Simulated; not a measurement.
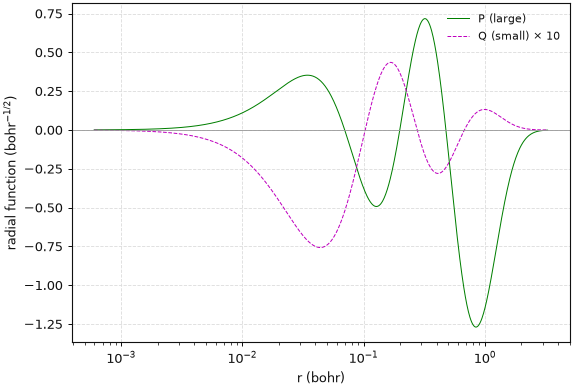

The polonium ion Po¹¹⁺ in the configuration [Xe] 4f14 5d5 (5d3/2: 4, 5d5/2: 1). All numbers are computed, not measured: Dirac Kohn-Sham, PBE, spin-unpolarised, spherical densities, finite nucleus (the in-house radial solver).

The plot shows the large and small radial components of the 5p3/2 spinor.

### Read the plot.

The spinor has κ = −2: the large component has l = 1 and 3 radial nodes (r = 0.0698, 0.199 and 0.478 bohr), the small one has l = 2. The small component carries 0.066 % of the norm; ⟨r⟩ = 0.903 bohr and the eigenvalue is −272.7 eV.

Time and hardware: the run behind this took 0.12 s of wall time on one thread (processor not recorded).
